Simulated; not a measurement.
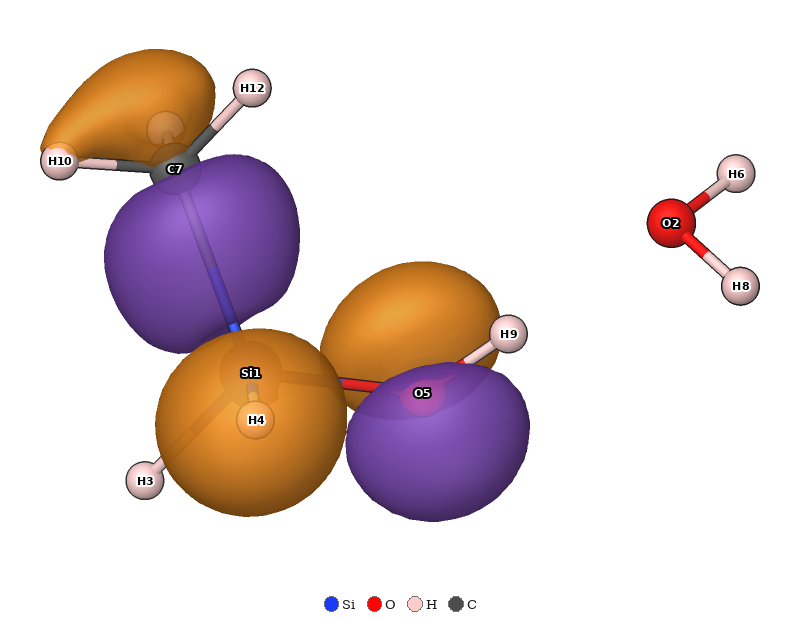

The picture shows: CH₆OSi···H₂O. The HOMO at ±0.15 Å⁻³ᐟ² (orange and purple are the two phases), seen across its widest extent.

The product side of a reaction path; geometry: PBE0-D4/def2-TZVP.

Level of theory: RKS PBE0-D4/def2-TZVPP.

```xyz
12

Si    0.0472   -1.1184   -0.7018
O     1.3025    2.2351    0.7031
H    -0.2514   -1.9143   -1.9209
H     1.1648   -1.7846    0.0339
O     0.4919    0.3686   -1.2333
H     0.9291    3.1098    0.5687
C    -1.4449   -1.0721    0.4183
H     2.2544    2.3592    0.7354
H     0.7693    1.0134   -0.5633
H    -1.7223   -2.0835    0.7291
H    -2.3025   -0.6241   -0.0892
H    -1.2381   -0.4892    1.3198
```

Q: Where does this orbital lie, and at what energy?

A: It lies mainly on O5 (about 40 %), C7 (about 20 %), Si1 (about 20 %) and H4 (about 15 %). Its energy is −7.89 eV.

The PBE0-D4/def2-TZVPP run behind this (12 atoms in its input) took 3.8 s of wall time on 4 threads of Intel Xeon at 2.5 GHz. The host was shared, so the time is rough. The program was a development build.
